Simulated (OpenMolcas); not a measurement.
**C8H16O (2,2,4-trimethyl-3-pentanone): levels of theory compared**

Aim: a comparison of 3 runs (KT3/ANO-S-MB, KT3/ANO-S-VDZ, KT3/ANO-S-VDZP) of C8H16O (2,2,4-trimethyl-3-pentanone). 

The results are computed with OpenMolcas 26.06.

### Step 1. The structure to begin with

C8H16O has 25 atoms, charge 0, and is taken as a singlet. As SMILES, `CC(C)C(=O)C(C)(C)C`. The shape is that of a GFN2-xTB optimisation. This is a higher conformer, about 10 kJ/mol above the lowest found by a separate search.

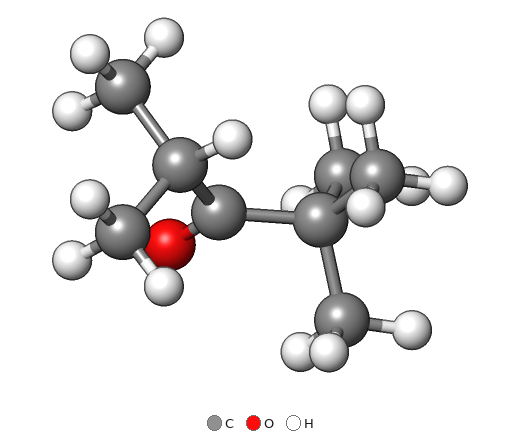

Viewed from a chosen angle; carbon grey, oxygen red, hydrogen white.

### Step 2. A single-point energy at KT3/ANO-S-MB (run 1)

File job.input:

```
&GATEWAY
  Coord
  25
  bohr
  C      1.76409713    -2.02998160    -4.09280664
  C      0.85260663    -2.27507908    -1.35842962
  C     -0.58056166    -4.75963429    -0.98445282
  C     -0.96194619    -0.10678842    -0.82129387
  O     -2.86291618     0.11905275    -2.06239040
  C     -0.40047076     1.80449948     1.28558068
  C     -2.65646360     1.70642269     3.10750343
  C      2.04005384     1.35663438     2.75746946
  C     -0.29906806     4.41423015     0.02133501
  H      2.84524724    -0.29876570    -4.34368668
  H      0.15006315    -1.98145343    -5.36304274
  H      2.95749697    -3.62723481    -4.59129749
  H      2.47871596    -2.23598064    -0.09777443
  H      0.61565387    -6.35390174    -1.48575937
  H     -2.25563379    -4.78327477    -2.17388424
  H     -1.16768067    -4.96973404     0.97519317
  H     -2.73494393    -0.11502763     4.05939628
  H     -4.40916569     1.97686140     2.07130991
  H     -2.48907166     3.18192085     4.52840740
  H      2.23021698     2.81595649     4.19494633
  H      2.02070304    -0.46411674     3.71132762
  H      3.68804620     1.46417870     1.53356944
  H     -2.00893005     4.73334820    -1.07096449
  H      1.31742257     4.53944340    -1.24404450
  H     -0.13345246     5.88844330     1.44376966
  Basis
  ANO-S-MB
  Group
  NoSym

&SEWARD

&SCF
  KSDFT
  KT3
  PrOrbitals
  0
```

Launch:

```sh
$ export MOLCAS_MEM=1860
$ pymolcas job.input > job.log
```

The program printed:

```text
--- Start Module: gateway ---
[...]
--- Stop Module: gateway /rc=_RC_ALL_IS_WELL_ ---
--- Start Module: seward ---
[...]
      Basis functions           61
--- Stop Module: seward /rc=_RC_ALL_IS_WELL_ ---
[...]
--- Start Module: scf ---
[...]
       Convergence after  12 Iterations
[...]
::    Total KS-DFT energy                            -395.1382170889
[...]
      Total spin, S                                     0.0000000000
[...]
      Total electronic charge=   72.000000
      Total            charge=   -0.000000
[...]
      Dipole Moment (debye):
      Origin of the operator (angstrom)=   -0.1882    0.0124   -0.1315
                   X=  1.6007E+00               Y= -1.5005E-01               Z=  1.0782E+00           Total=  1.9358E+00
      Quadrupole Moment (debye*angstrom):
[...]
--- Stop Module: scf /rc=_RC_ALL_IS_WELL_ ---
[...]
```

Run time: 18 s. Hardware: 1 thread of Arm Neoverse V2, shared host; peak memory 0.4 GiB.

### Step 3. A single-point energy at KT3/ANO-S-VDZ (run 2)

File job.input:

```
&GATEWAY
 Coord
 25
 bohr
 C      1.76409713    -2.02998160    -4.09280664
 C      0.85260663    -2.27507908    -1.35842962
 C     -0.58056166    -4.75963429    -0.98445282
 C     -0.96194619    -0.10678842    -0.82129387
 O     -2.86291618     0.11905275    -2.06239040
 C     -0.40047076     1.80449948     1.28558068
 C     -2.65646360     1.70642269     3.10750343
 C      2.04005384     1.35663438     2.75746946
 C     -0.29906806     4.41423015     0.02133501
 H      2.84524724    -0.29876570    -4.34368668
 H      0.15006315    -1.98145343    -5.36304274
 H      2.95749697    -3.62723481    -4.59129749
 H      2.47871596    -2.23598064    -0.09777443
 H      0.61565387    -6.35390174    -1.48575937
 H     -2.25563379    -4.78327477    -2.17388424
 H     -1.16768067    -4.96973404     0.97519317
 H     -2.73494393    -0.11502763     4.05939628
 H     -4.40916569     1.97686140     2.07130991
 H     -2.48907166     3.18192085     4.52840740
 H      2.23021698     2.81595649     4.19494633
 H      2.02070304    -0.46411674     3.71132762
 H      3.68804620     1.46417870     1.53356944
 H     -2.00893005     4.73334820    -1.07096449
 H      1.31742257     4.53944340    -1.24404450
 H     -0.13345246     5.88844330     1.44376966
 Basis = ANO-S-VDZ
 Group = NoSym

&SEWARD

&SCF
 KSDFT = KT3
 PrOrbitals = 0
```

Launch:

```sh
$ export MOLCAS_MEM=1860
$ pymolcas job.input > job.log
```

The program printed:

```text
--- Start Module: gateway ---
[...]
--- Stop Module: gateway /rc=_RC_ALL_IS_WELL_ ---
--- Start Module: seward ---
[...]
      Basis functions          113
--- Stop Module: seward /rc=_RC_ALL_IS_WELL_ ---
[...]
--- Start Module: scf ---
[...]
       Convergence after  13 Iterations
[...]
::    Total KS-DFT energy                            -395.7962598232
[...]
      Total spin, S                                     0.0000000000
[...]
      Total electronic charge=   72.000000
      Total            charge=   -0.000000
[...]
      Dipole Moment (debye):
      Origin of the operator (angstrom)=   -0.1882    0.0124   -0.1315
                   X=  2.2939E+00               Y= -2.2677E-01               Z=  1.5351E+00           Total=  2.7694E+00
      Quadrupole Moment (debye*angstrom):
[...]
--- Stop Module: scf /rc=_RC_ALL_IS_WELL_ ---
[...]
```

Wall time 41 s (1 thread of Arm Neoverse V2, shared host); peak memory 0.68 GiB.

### Step 4. The energy at KT3/ANO-S-VDZP (RICD fitting) (run 3)

File job.input:

```
* C8H16O Kohn-Sham DFT
>>> EXPORT MOLCAS_PRINT=2

&GATEWAY
  Coord
  25
  bohr
  C      1.76409713    -2.02998160    -4.09280664
  C      0.85260663    -2.27507908    -1.35842962
  C     -0.58056166    -4.75963429    -0.98445282
  C     -0.96194619    -0.10678842    -0.82129387
  O     -2.86291618     0.11905275    -2.06239040
  C     -0.40047076     1.80449948     1.28558068
  C     -2.65646360     1.70642269     3.10750343
  C      2.04005384     1.35663438     2.75746946
  C     -0.29906806     4.41423015     0.02133501
  H      2.84524724    -0.29876570    -4.34368668
  H      0.15006315    -1.98145343    -5.36304274
  H      2.95749697    -3.62723481    -4.59129749
  H      2.47871596    -2.23598064    -0.09777443
  H      0.61565387    -6.35390174    -1.48575937
  H     -2.25563379    -4.78327477    -2.17388424
  H     -1.16768067    -4.96973404     0.97519317
  H     -2.73494393    -0.11502763     4.05939628
  H     -4.40916569     1.97686140     2.07130991
  H     -2.48907166     3.18192085     4.52840740
  H      2.23021698     2.81595649     4.19494633
  H      2.02070304    -0.46411674     3.71132762
  H      3.68804620     1.46417870     1.53356944
  H     -2.00893005     4.73334820    -1.07096449
  H      1.31742257     4.53944340    -1.24404450
  H     -0.13345246     5.88844330     1.44376966
  Basis=ANO-S-VDZP
  Group=NoSym
  RICD

&SEWARD

&SCF
  KSDFT=KT3
  PrOrbitals=0
```

Launch:

```sh
$ export MOLCAS_MEM=1860
$ pymolcas job.input > job.log
```

The program printed:

```text
--- Start Module: gateway ---
[...]
--- Stop Module: gateway /rc=_RC_ALL_IS_WELL_ ---
--- Start Module: seward ---
[...]
      Basis functions          206
--- Stop Module: seward /rc=_RC_ALL_IS_WELL_ ---
[...]
--- Start Module: scf ---
[...]
       Convergence after  13 Iterations
[...]
::    Total KS-DFT energy                            -395.9362438882
[...]
      Total spin, S                                     0.0000000000
[...]
      Total electronic charge=   72.000000
      Total            charge=   -0.000000
[...]
      Dipole Moment (debye):
      Origin of the operator (angstrom)=   -0.1882    0.0124   -0.1315
                   X=  2.0490E+00               Y= -2.1607E-01               Z=  1.3594E+00           Total=  2.4684E+00
      Quadrupole Moment (debye*angstrom):
[...]
--- Stop Module: scf /rc=_RC_ALL_IS_WELL_ ---
[...]
```

Run time: 80 s. Hardware: 1 thread of Arm Neoverse V2, shared host; peak memory 0.34 GiB.

### Step 5. The series

| run | level | integral approximation | energy (Eh) | dipole moment (D) | HOMO energy (eV) | LUMO energy (eV) | wall time |
| --- | --- | --- | --- | --- | --- | --- | --- |
| 1 | KT3/ANO-S-MB | none | -395.138217 | 1.94 | -7.99 | -3.93 | 18 s |
| 2 | KT3/ANO-S-VDZ | none | -395.796260 | 2.77 | -5.70 | -1.68 | 41 s |
| 3 | KT3/ANO-S-VDZP (RICD fitting) | RICD | -395.936244 | 2.47 | -5.54 | -1.49 | 80 s |

### Step 6. Outcome

```
            quantity          value
 run 3: total energy  -395.93624 Eh
run 3: dipole moment         2.47 D
  run 3: HOMO energy       -5.54 eV
  run 3: LUMO energy       -1.49 eV
run 3: HOMO–LUMO gap        4.05 eV
```

In words: The dipole moment (its size) runs from 1.94 D (KT3/ANO-S-MB) to 2.77 D (KT3/ANO-S-VDZ). The HOMO–LUMO gap runs from 4.02 eV (KT3/ANO-S-VDZ) to 4.06 eV (KT3/ANO-S-MB). In run 1 the basis is minimal, so the values are rough. All runs together took 2.3 min, the longest 80 s.
